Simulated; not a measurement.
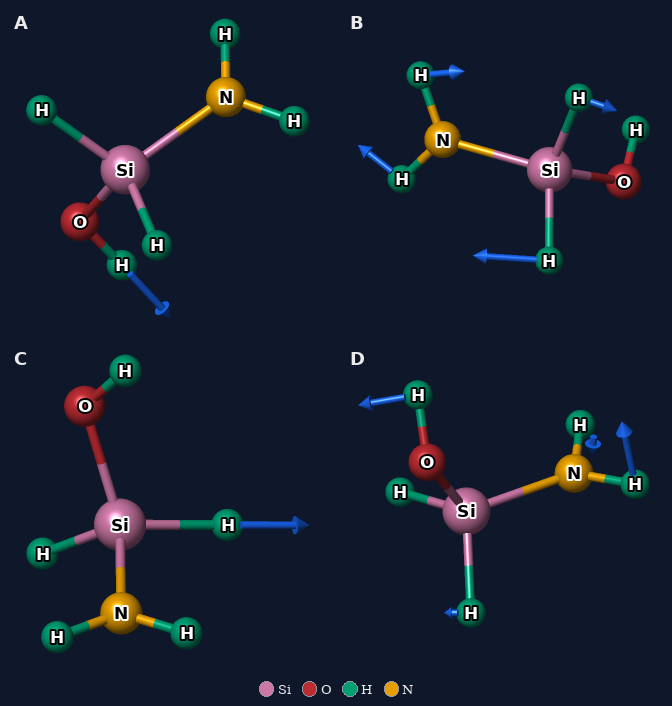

4 normal modes of one molecule or complex, as arrows. Harmonic vibrations computed with RKS PBE0-D4/def2-TZVP at a stationary point of the same level.

**Match the panels to the wavenumbers 297 cm⁻¹, 892 cm⁻¹, 2213 cm⁻¹, 3921 cm⁻¹.**

A: 3921 cm⁻¹, O–H stretching
B: 892 cm⁻¹, angle bending
C: 2213 cm⁻¹, Si–H stretching
D: 297 cm⁻¹, a torsion or out-of-plane motion in which bond lengths and bond angles hardly change

The PBE0-D4/def2-TZVP vibrational analysis behind this (8 atoms in its input) took 1.7 min of wall time on 2 threads of Arm Neoverse N1. The host was shared, so the time is rough. The program was a development build.
